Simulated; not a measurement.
# linear In chain under tension and compression, part 2 of 3

Does stretching change the magnetism or the channel count of the linear In chain?

DFT PBE, plane waves, PAW; relaxation of a chain's period (the session's first sound run).

So far. Step 2 (Relaxing the period): The cell's length comes to 2.892 Å with no moment.

## (3) The chain at a fixed length, period over the relaxed period 0.88, k-mesh 1×1×32

This step: DFT PBE, plane waves, PAW; channels and complex bands of a perfect chain.

The period is set to 0.88 times the relaxed one: shorter bonds widen the bands.

The cell differs from the one that the last finished run ended in (c 2.892 → 2.545 Å).

Contents of input.yaml:

```yaml
crystal:
  lattice:
    - [7.5, 0.0, 0.0]
    - [0.0, 7.5, 0.0]
    - [0.0, 0.0, 2.5451995488]
  atoms:
    - { symbol: In, position: [0.5, 0.5, 0.0], spin: 0.5 }
magnetization:
  spin_polarized: true
kpoints:
  mp_grid: { grid: [1, 1, 32] }
scf:
  occupations: { method: fermi_dirac, width: 0.05 }
hamiltonian:
  xc: pbe
output:
  transmission:
    e_range: [-2, 2]
    de: 0.035
    kmesh: [1, 1]
    reduced_basis: true
    leads: [[0, 0]]
  stress: true
```

On the command line:

```bash
$ dft run input.yaml --threads 4 --pin off --max-ram 8192MiB --backend cpu --events-out ev --progress --plain --runs-dir out
```

Numbers of over 12 decimals in the logs are rounded to 6 here.

The program printed:

```text
[...]
Crystal: 1 atoms, lattice volume = 143.167 Å³
Basis set: ecut = 420 eV, 2817 PW (Γ)
Bands: 11, of which v1, the nominal top of the filled ones, is band 7 counted from 1 (6 counted from 0)
Symmetry: 16 space group operations
[...]
k-points: 17 of 32
[...]
Starting moments: Σ|m| = 0.5 μB on 1 of 1 site
[...]
SCF iter  14: F=-5596.441740 eV  HF=-5596.441740 eV  |F-HF|=5.25e-10  |Δ(HF+E_count)|=  7.85e-10  Δρ=2.60e-7 (↑2.47e-7 ↓2.60e-7)  dr2=1.08e-9  dr2_m=5.98e-12  M=0.000 μB ∫|m|=0.000 μB  ethr=9.13e-11  ⟨swp⟩=4.0  Hψ=1314  notcnv=0
SCF 1 converged in 14 iterations: F = -5596.441740 eV  dr2 = 1.08e-9
[...]
transmission: 8 of 48 steps passed
transmission: 12 of 48 steps passed
[...]
transmission: 48 of 48 steps passed
SCF converged after 14 iterations
Magnetization: 0.0000 μB (6.5000 up, 6.5000 down)
Absolute magnetization: 0.0000 μB (∫|ρ↑−ρ↓|, with the PAW one-centre terms)
[...]
Per-site moments (μB) at R_I (Å): [(3.5149030010857115e-6, 1.04989481388)]
Free energy (F): -5596.441740 eV
[...]
Internal energy: -5596.429818 eV  (E = F + TS)
E sigma→0 (E₀):  -5596.435779 eV
Entropy (-TS):   -0.011922 eV (-11.922 meV/atom)
Fermi energy:    -1.218446 eV
[...]
--- Stress (GPa, compression-positive) ---
        0.237347       0.000000       0.000000
        0.000000       0.237347       0.000000
        0.000000       0.000000       2.469396
  P = ⅓ Tr σ = 0.9814 GPa (9.814 kbar)
--- Band table (eV; the first three rows and the last of 34) ---
  k-point 0 ↑: bands = [... 3 lower, -15.7261, -15.7261, -8.1988, -1.6703, -1.6703, 1.4425, 2.7285, 4.2730]
  k-point 1 ↑: bands = [... 3 lower, -15.7361, -15.7361, -8.1781, -1.6412, -1.6412, 1.4644, 2.7506, 4.2944]
  k-point 2 ↑: bands = [... 3 lower, -15.7654, -15.7654, -8.1158, -1.5546, -1.5546, 1.5302, 2.8170, 4.3587]
  k-point 16 ↓: bands = [... 3 lower, -16.0806, -15.3532, -2.5325, -1.1378, 3.7092, 3.7092, 6.1987, 6.1987]
--- Transmission ---
  basis      : 497 plane waves across, 4 finite elements along
  points     : 1, standing for a mesh of 1 x 1
  filling    : by the input's occupations and mesh, since the crystals that have channels conduct as metals do. If one of these is a semiconductor, that mesh has misplaced its level
  energies   : 115 from -2.000000 to 1.990000 eV about the Fermi level, 0.035000 eV apart; the leads are filled to 0.000000 eV, and channels, transmission and decay are at -0.005000 eV
  crystal 0  : In1, at the sites [0, 0], period 2.5452 Å: whole cells are its period
    offset         : up to 0.0000 Å between an atom of the period and one for which it stands
    filled         : 5.1 meV under the level at which it is neutral
    channels       : 2.000000e0 up, 2.000000e0 down
    conductance    : 2.8133e14 S/m² at 300 K; may be off by some 0.0 % by where its bands' edges are placed, 0.4 % from the distance to neutral
```

The job ended after 51 s (4 threads of AMD EPYC 7R43, shared host; peak memory 0.5 GiB).

Reading the cycles: dr2 is the Hartree energy of the density residual (eV), the measure of convergence; HF is the Harris–Foulkes estimate of the energy, which meets the free energy F at convergence.

This step gave:

```
energy at zero smearing                                   : -5596.4358 eV
channels at the energy nearest the Fermi level, spin up   : 2
channels at the energy nearest the Fermi level, spin down : 2
conductance of the lead as this run defines it            : 2.042 G₀
band gap                                                  : 0 eV
```

Table of open channels of the lead by energy, zero at the Fermi level:

| energy (eV) | spin up | spin down |
| --- | --- | --- |
| -2.000 | 1 | 1 |
| -1.790 | 1 | 1 |
| -1.615 | 1 | 1 |
| -1.405 | 1 | 1 |
| -1.195 | 0 | 0 |
| -0.985 | 0 | 0 |
| -0.810 | 0 | 0 |
| -0.600 | 0 | 0 |
| -0.390 | 2 | 2 |
| -0.215 | 2 | 2 |
| -0.005 | 2 | 2 |
| 0.205 | 3 | 3 |
| 0.415 | 3 | 3 |
| 0.590 | 3 | 3 |
| 0.800 | 3 | 3 |
| 1.010 | 3 | 3 |
| 1.185 | 3 | 3 |
| 1.395 | 3 | 3 |
| 1.605 | 3 | 3 |
| 1.815 | 3 | 3 |

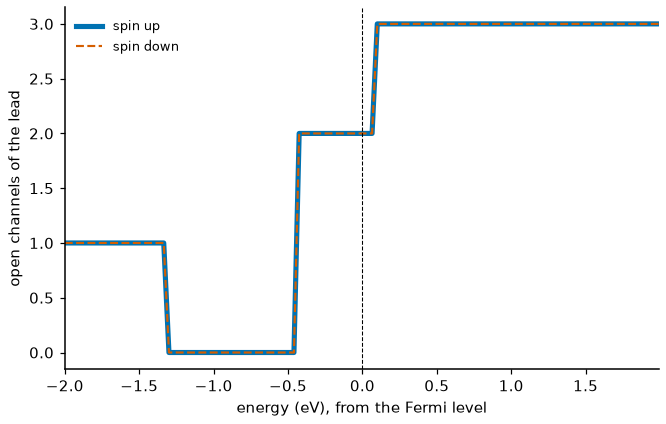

Open channels of the lead against energy.

At the computed energy nearest the Fermi level there are 2 spin-up and 2 spin-down channels, and the thermal average gives 2.04 G₀.

## (4) The chain at a fixed length, period over the relaxed period 0.92, k-mesh 1×1×31

The period is set to 0.92 times the relaxed one: shorter bonds widen the bands.

The cell differs from the one that the last finished run ended in (c 2.545 → 2.661 Å).

Edit input.yaml of step 3 so:

```diff
@@ -4,3 +4,3 @@
     - [0.0, 7.5, 0.0]
-    - [0.0, 0.0, 2.5451995488]
+    - [0.0, 0.0, 2.6608904374]
   atoms:
@@ -10,3 +10,3 @@
 kpoints:
-  mp_grid: { grid: [1, 1, 32] }
+  mp_grid: { grid: [1, 1, 31] }
 scf:
```

The program printed:

```text
[...]
Crystal: 1 atoms, lattice volume = 149.675 Å³
Basis set: ecut = 420 eV, 3009 PW (Γ)
Bands: 11, of which v1, the nominal top of the filled ones, is band 7 counted from 1 (6 counted from 0)
Symmetry: 16 space group operations
[...]
k-points: 16 of 31
[...]
Starting moments: Σ|m| = 0.5 μB on 1 of 1 site
[...]
--- Transmission ---
  basis      : 497 plane waves across, 4 finite elements along
  points     : 1, standing for a mesh of 1 x 1
[...]
crystal 0  : In1, at the sites [0, 0], period 2.6609 Å: whole cells are its period
[...]
filled         : 9.6 meV over the level at which it is neutral
    channels       : 3.000000e0 up, 3.000000e0 down
[...]
[key lines of the parts left out:]
SCF converged after 15 iterations
Magnetization: 0.0000 μB (6.5000 up, 6.5000 down)
Free energy (F): -5596.537330 eV
Fermi energy:    -1.212783 eV
P = ⅓ Tr σ = 0.7385 GPa (7.385 kbar)
```

The job ended after 47 s (4 threads; peak memory 0.5 GiB).

At the computed energy nearest the Fermi level there are 3 spin-up and 3 spin-down channels, and the thermal average gives 3.00 G₀.

Between step 3 and this run (period over the relaxed period 0.92 and k-mesh 1×1×31) the value for the conductance of the lead as this run defines it moves from 2.04 G₀ to 3.00 G₀ (+47 %).

## (5) At a set period, period over the relaxed period 0.96, k-mesh 1×1×29

The period is set to 0.96 times the relaxed one: shorter bonds widen the bands.

The cell differs from the one that the last finished run ended in (c 2.661 → 2.777 Å).

Edit input.yaml of step 4 so:

```diff
@@ -4,3 +4,3 @@
     - [0.0, 7.5, 0.0]
-    - [0.0, 0.0, 2.6608904374]
+    - [0.0, 0.0, 2.776581326]
   atoms:
@@ -10,3 +10,3 @@
 kpoints:
-  mp_grid: { grid: [1, 1, 31] }
+  mp_grid: { grid: [1, 1, 29] }
 scf:
```

The program printed:

```text
[...]
Crystal: 1 atoms, lattice volume = 156.183 Å³
Basis set: ecut = 420 eV, 3105 PW (Γ)
Bands: 11, of which v1, the nominal top of the filled ones, is band 7 counted from 1 (6 counted from 0)
Symmetry: 16 space group operations
[...]
k-points: 15 of 29
[...]
Starting moments: Σ|m| = 0.5 μB on 1 of 1 site
[...]
--- Transmission ---
  basis      : 497 plane waves across, 4 finite elements along
  points     : 1, standing for a mesh of 1 x 1
[...]
crystal 0  : In1, at the sites [0, 0], period 2.7766 Å: whole cells are its period
[...]
filled         : 2.6 meV over the level at which it is neutral
    channels       : 3.000000e0 up, 3.000000e0 down
[...]
[key lines of the parts left out:]
SCF converged after 17 iterations
Magnetization: 0.1792 μB (6.5896 up, 6.4104 down)
Free energy (F): -5596.585214 eV
Fermi energy:    -1.168722 eV
P = ⅓ Tr σ = 0.4736 GPa (4.736 kbar)
```

Run time: 46 s. Hardware: 4 threads; peak memory 0.49 GiB.

At the computed energy nearest the Fermi level there are 3 spin-up and 3 spin-down channels, and the thermal average gives 3.00 G₀.

For the conductance of the lead as this run defines it, step 3 gave 2.04 G₀; this run, with period over the relaxed period 0.96 and k-mesh 1×1×29, gives 3.00 G₀ (+47 %).

## (6) The chain at a fixed length, period over the relaxed period 1, k-mesh 1×1×28

The period is set to 1.0 times the relaxed one, as the point of reference.

Edit input.yaml of step 5 so:

```diff
@@ -4,3 +4,3 @@
     - [0.0, 7.5, 0.0]
-    - [0.0, 0.0, 2.776581326]
+    - [0.0, 0.0, 2.8922722145]
   atoms:
@@ -10,3 +10,3 @@
 kpoints:
-  mp_grid: { grid: [1, 1, 29] }
+  mp_grid: { grid: [1, 1, 28] }
 scf:
```

The program printed:

```text
[...]
Crystal: 1 atoms, lattice volume = 162.690 Å³
Basis set: ecut = 420 eV, 3185 PW (Γ)
Bands: 11, of which v1, the nominal top of the filled ones, is band 7 counted from 1 (6 counted from 0)
Symmetry: 16 space group operations
[...]
k-points: 15 of 28
[...]
Starting moments: Σ|m| = 0.5 μB on 1 of 1 site
[...]
--- Transmission ---
  basis      : 497 plane waves across, 4 finite elements along
  points     : 1, standing for a mesh of 1 x 1
[...]
crystal 0  : In1, at the sites [0, 0], period 2.8923 Å: whole cells are its period
[...]
filled         : 15.1 meV under the level at which it is neutral
    channels       : 3.000000e0 up, 1.000000e0 down
[...]
[key lines of the parts left out:]
SCF converged after 29 iterations
Magnetization: 0.6139 μB (6.8070 up, 6.1930 down)
Free energy (F): -5596.611844 eV
Fermi energy:    -1.054290 eV
P = ⅓ Tr σ = 0.2384 GPa (2.384 kbar)
```

The job ended after 37 s (4 threads; peak memory 0.43 GiB).

At the computed energy nearest the Fermi level there are 3 spin-up and 1 spin-down channels, and the thermal average gives 2.35 G₀.

Between step 3 and this run (period over the relaxed period 1 and k-mesh 1×1×28) the value for the conductance of the lead as this run defines it moves from 2.04 G₀ to 2.35 G₀ (+15 %).

## (7) The chain at a fixed length, period over the relaxed period 1.04, k-mesh 1×1×27

The period is set to 1.04 times the relaxed one: longer bonds narrow the bands.

The cell differs from the one that the last finished run ended in (c 2.892 → 3.008 Å).

Edit input.yaml of step 6 so:

```diff
@@ -4,3 +4,3 @@
     - [0.0, 7.5, 0.0]
-    - [0.0, 0.0, 2.8922722145]
+    - [0.0, 0.0, 3.0079631031]
   atoms:
@@ -10,3 +10,3 @@
 kpoints:
-  mp_grid: { grid: [1, 1, 28] }
+  mp_grid: { grid: [1, 1, 27] }
 scf:
```

The program printed:

```text
[...]
Crystal: 1 atoms, lattice volume = 169.198 Å³
Basis set: ecut = 420 eV, 3315 PW (Γ)
Bands: 11, of which v1, the nominal top of the filled ones, is band 7 counted from 1 (6 counted from 0)
Symmetry: 16 space group operations
[...]
k-points: 14 of 27
[...]
Starting moments: Σ|m| = 0.5 μB on 1 of 1 site
[...]
--- Transmission ---
  basis      : 497 plane waves across, 4 finite elements along
  points     : 1, standing for a mesh of 1 x 1
[...]
crystal 0  : In1, at the sites [0, 0], period 3.0080 Å: whole cells are its period
[...]
filled         : 24.9 meV under the level at which it is neutral
    channels       : 3.000000e0 up, 1.000000e0 down
[...]
[key lines of the parts left out:]
SCF converged after 26 iterations
Magnetization: 0.6555 μB (6.8278 up, 6.1722 down)
Free energy (F): -5596.614272 eV
Fermi energy:    -1.040011 eV
P = ⅓ Tr σ = 0.0326 GPa (0.326 kbar)
```

Wall time 39 s (4 threads); peak memory 0.44 GiB.

At the computed energy nearest the Fermi level there are 3 spin-up and 1 spin-down channels, and the thermal average gives 2.02 G₀. The change of length costs -0.003 eV a cell and leaves an absolute moment of 0.66 μB a cell.

## (8) The chain at a fixed length, period over the relaxed period 1.08, k-mesh 1×1×26

The period is set to 1.08 times the relaxed one: longer bonds narrow the bands.

The cell differs from the one that the last finished run ended in (c 3.008 → 3.124 Å).

Edit input.yaml of step 7 so:

```diff
@@ -4,3 +4,3 @@
     - [0.0, 7.5, 0.0]
-    - [0.0, 0.0, 3.0079631031]
+    - [0.0, 0.0, 3.1236539917]
   atoms:
@@ -10,3 +10,3 @@
 kpoints:
-  mp_grid: { grid: [1, 1, 27] }
+  mp_grid: { grid: [1, 1, 26] }
 scf:
```

The program printed:

```text
[...]
Crystal: 1 atoms, lattice volume = 175.706 Å³
Basis set: ecut = 420 eV, 3435 PW (Γ)
Bands: 11, of which v1, the nominal top of the filled ones, is band 7 counted from 1 (6 counted from 0)
Symmetry: 16 space group operations
[...]
k-points: 14 of 26
[...]
Starting moments: Σ|m| = 0.5 μB on 1 of 1 site
[...]
--- Transmission ---
  basis      : 497 plane waves across, 4 finite elements along
  points     : 1, standing for a mesh of 1 x 1
[...]
crystal 0  : In1, at the sites [0, 0], period 3.1237 Å: whole cells are its period
[...]
filled         : 9.9 meV under the level at which it is neutral
    channels       : 3.000000e0 up, 1.000000e0 down
[...]
[key lines of the parts left out:]
SCF converged after 19 iterations
Magnetization: 0.5880 μB (6.7940 up, 6.2060 down)
Free energy (F): -5596.597884 eV
Fermi energy:    -1.040199 eV
P = ⅓ Tr σ = -0.1453 GPa (-1.453 kbar)
```

The job ended after 37 s (4 threads; peak memory 0.42 GiB; 94 s of CPU time).

At the computed energy nearest the Fermi level there are 3 spin-up and 1 spin-down channels, and the thermal average gives 2.01 G₀. The change of length costs 0.012 eV a cell and leaves an absolute moment of 0.60 μB a cell.

## (9) At a set period, period over the relaxed period 1.13, k-mesh 1×1×25

The period is set to 1.13 times the relaxed one: longer bonds narrow the bands.

The cell differs from the one that the last finished run ended in (c 3.124 → 3.268 Å).

Edit input.yaml of step 8 so:

```diff
@@ -4,3 +4,3 @@
     - [0.0, 7.5, 0.0]
-    - [0.0, 0.0, 3.1236539917]
+    - [0.0, 0.0, 3.2682676024]
   atoms:
@@ -10,3 +10,3 @@
 kpoints:
-  mp_grid: { grid: [1, 1, 26] }
+  mp_grid: { grid: [1, 1, 25] }
 scf:
```

The program printed:

```text
[...]
Crystal: 1 atoms, lattice volume = 183.840 Å³
Basis set: ecut = 420 eV, 3627 PW (Γ)
Bands: 11, of which v1, the nominal top of the filled ones, is band 7 counted from 1 (6 counted from 0)
Symmetry: 16 space group operations
[...]
k-points: 13 of 25
[...]
Starting moments: Σ|m| = 0.5 μB on 1 of 1 site
[...]
--- Transmission ---
  basis      : 497 plane waves across, 5 finite elements along
  points     : 1, standing for a mesh of 1 x 1
[...]
crystal 0  : In1, at the sites [0, 0], period 3.2683 Å: whole cells are its period
[...]
filled         : 10.6 meV over the level at which it is neutral
    channels       : 3.000000e0 up, 1.000000e0 down
[...]
[key lines of the parts left out:]
SCF converged after 19 iterations
Magnetization: 0.6251 μB (6.8125 up, 6.1875 down)
Free energy (F): -5596.553160 eV
Fermi energy:    -1.058859 eV
P = ⅓ Tr σ = -0.2861 GPa (-2.861 kbar)
```

It took 44 s on 4 threads; peak memory 0.44 GiB.

At the computed energy nearest the Fermi level there are 3 spin-up and 1 spin-down channels, and the thermal average gives 2.00 G₀. The change of length costs 0.057 eV a cell and leaves an absolute moment of 0.63 μB a cell.

For the conductance of the lead as this run defines it, step 3 gave 2.04 G₀; this run, with period over the relaxed period 1.13 and k-mesh 1×1×25, gives 2.00 G₀ (-2 %).

## (10) The chain at a fixed length, period over the relaxed period 1.2, k-mesh 1×1×24

The period is set to 1.2 times the relaxed one: longer bonds narrow the bands.

The cell differs from the one that the last finished run ended in (c 3.268 → 3.471 Å).

Edit input.yaml of step 9 so:

```diff
@@ -4,3 +4,3 @@
     - [0.0, 7.5, 0.0]
-    - [0.0, 0.0, 3.2682676024]
+    - [0.0, 0.0, 3.4707266574]
   atoms:
@@ -10,3 +10,3 @@
 kpoints:
-  mp_grid: { grid: [1, 1, 25] }
+  mp_grid: { grid: [1, 1, 24] }
 scf:
```

The program printed:

```text
[...]
Crystal: 1 atoms, lattice volume = 195.228 Å³
Basis set: ecut = 420 eV, 3827 PW (Γ)
Bands: 11, of which v1, the nominal top of the filled ones, is band 7 counted from 1 (6 counted from 0)
Symmetry: 16 space group operations
[...]
k-points: 13 of 24
[...]
Starting moments: Σ|m| = 0.5 μB on 1 of 1 site
[...]
--- Transmission ---
  basis      : 497 plane waves across, 5 finite elements along
  points     : 1, standing for a mesh of 1 x 1
[...]
crystal 0  : In1, at the sites [0, 0], period 3.4707 Å: whole cells are its period
[...]
filled         : 1.3 meV over the level at which it is neutral
    channels       : 3.000000e0 up, 1.000000e0 down
[...]
[key lines of the parts left out:]
SCF converged after 13 iterations
Magnetization: 0.5777 μB (6.7889 up, 6.2111 down)
Free energy (F): -5596.469828 eV
Fermi energy:    -1.067074 eV
P = ⅓ Tr σ = -0.3749 GPa (-3.749 kbar)
```

The job ended after 41 s (4 threads; peak memory 0.45 GiB).

At the computed energy nearest the Fermi level there are 3 spin-up and 1 spin-down channels, and the thermal average gives 2.00 G₀. The change of length costs 0.141 eV a cell and leaves an absolute moment of 0.58 μB a cell.

For the conductance of the lead as this run defines it, step 3 gave 2.04 G₀; this run, with period over the relaxed period 1.2 and k-mesh 1×1×24, gives 2.00 G₀ (-2 %).

## (11) At a set period, period over the relaxed period 1.3, k-mesh 1×1×22

The period is set to 1.3 times the relaxed one: longer bonds narrow the bands.

The cell differs from the one that the last finished run ended in (c 3.471 → 3.760 Å).

Edit input.yaml of step 10 so:

```diff
@@ -4,3 +4,3 @@
     - [0.0, 7.5, 0.0]
-    - [0.0, 0.0, 3.4707266574]
+    - [0.0, 0.0, 3.7599538789]
   atoms:
@@ -10,3 +10,3 @@
 kpoints:
-  mp_grid: { grid: [1, 1, 24] }
+  mp_grid: { grid: [1, 1, 22] }
 scf:
```

The program printed:

```text
[...]
Crystal: 1 atoms, lattice volume = 211.497 Å³
Basis set: ecut = 420 eV, 4133 PW (Γ)
Bands: 11, of which v1, the nominal top of the filled ones, is band 7 counted from 1 (6 counted from 0)
Symmetry: 16 space group operations
[...]
k-points: 12 of 22
[...]
Starting moments: Σ|m| = 0.5 μB on 1 of 1 site
[...]
--- Transmission ---
  basis      : 497 plane waves across, 5 finite elements along
  points     : 1, standing for a mesh of 1 x 1
[...]
crystal 0  : In1, at the sites [0, 0], period 3.7600 Å: whole cells are its period
[...]
filled         : 11.6 meV over the level at which it is neutral
    channels       : 3.000000e0 up, 1.000000e0 down
[...]
[key lines of the parts left out:]
SCF converged after 17 iterations
Magnetization: 0.5053 μB (6.7526 up, 6.2474 down)
Free energy (F): -5596.333177 eV
Fermi energy:    -1.066957 eV
P = ⅓ Tr σ = -0.4310 GPa (-4.310 kbar)
```

The job ended after 37 s (4 threads; peak memory 0.42 GiB).

At the computed energy nearest the Fermi level there are 3 spin-up and 1 spin-down channels, and the thermal average gives 1.99 G₀. The change of length costs 0.281 eV a cell and leaves an absolute moment of 0.51 μB a cell.

For the conductance of the lead as this run defines it, step 3 gave 2.04 G₀; this run, with period over the relaxed period 1.3 and k-mesh 1×1×22, gives 1.99 G₀ (-2 %).

(Part 2 of 3 ends here.)

[Logs are printed without paths, hosts, clocks, repeated set-up lines and the standing remarks that a program may print on its own settings, such as how far it seeks lower states.]

[Hosts, paths, dates, database ids (printed as entryN), source tags and the programs' standing remarks are cut or masked in the printed files.]
